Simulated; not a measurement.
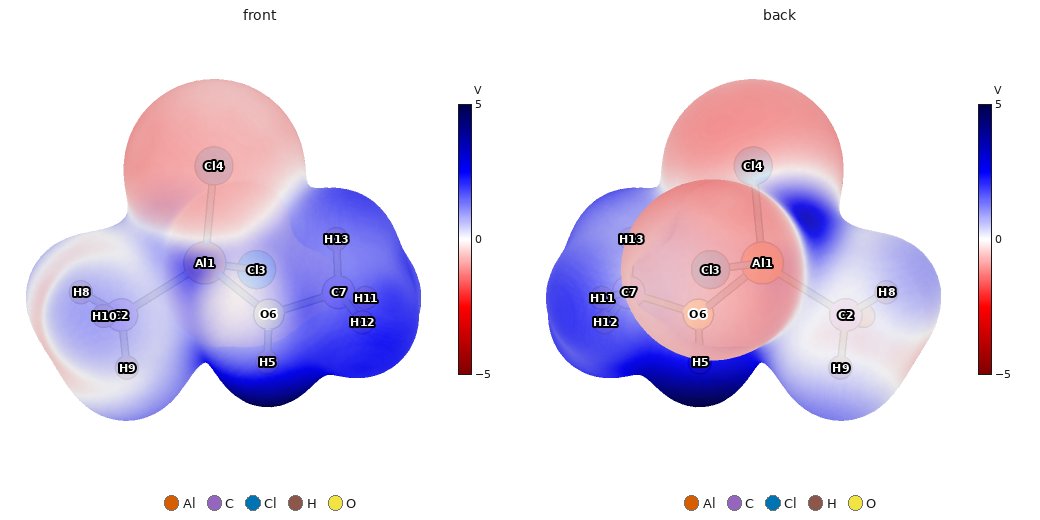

Figure. C$_{2}$H$_{7}$AlCl$_{2}$O. The molecular electrostatic potential painted on the density surface at 0.004 e/bohr³, seen from the front and from behind; the colour scale runs from red (negative) to blue (positive).

The reactant side of a reaction path; geometry: PBE0-D4/def2-TZVP.

Computed with RKS PBE0-D4/def2-TZVPP.

Input file:

```
crystal:
  periodic: [false, false, false]
  atoms:
    - {symbol: Al, position_ang: [-0.833958, -0.421708, 0.347098]}
    - {symbol: C, position_ang: [0.024112, -1.657601, 1.573057]}
    - {symbol: Cl, position_ang: [-1.600509, -1.226366, -1.478035]}
    - {symbol: Cl, position_ang: [-1.989840, 1.194401, 1.102689]}
    - {symbol: H, position_ang: [1.386972, -0.011483, -0.663898]}
    - {symbol: O, position_ang: [0.680636, 0.575933, -0.372818]}
    - {symbol: C, position_ang: [0.484453, 1.632178, -1.337451]}
    - {symbol: H, position_ang: [-0.721700, -2.311358, 2.034592]}
    - {symbol: H, position_ang: [0.744633, -2.311703, 1.071631]}
    - {symbol: H, position_ang: [0.542302, -1.135495, 2.382269]}
    - {symbol: H, position_ang: [0.135176, 1.214424, -2.281639]}
    - {symbol: H, position_ang: [1.421731, 2.172711, -1.461982]}
    - {symbol: H, position_ang: [-0.274207, 2.286067, -0.915414]}
basis:
  gaussian: {orbitals: def2-TZVPP}
hamiltonian: {xc: pbe0, dispersion: d4}
output: {orbitals: {seedname: orbitals}}
```

Command:

```sh
dft run in.yaml --threads 4 --pin off --events-out ev --progress --plain --max-ram 46080MiB --backend cuda --devices 0, --max-vram 37GiB
```

> Which sites attract a positive test charge, and which a negative one?

A positive charge is drawn to the negative regions and a negative charge to the positive ones. The most negative region (about −1.1 V) lies over Cl3 and Cl4, the most positive (about +4.8 V) over H5.

Time and hardware: the PBE0-D4/def2-TZVPP run behind this (13 atoms in its input) took 2.2 s (wall time) on one NVIDIA H100 GPU, with 4 threads of AMD EPYC 7R13. The host and GPU were shared, so the time is rough. The program was a development build.
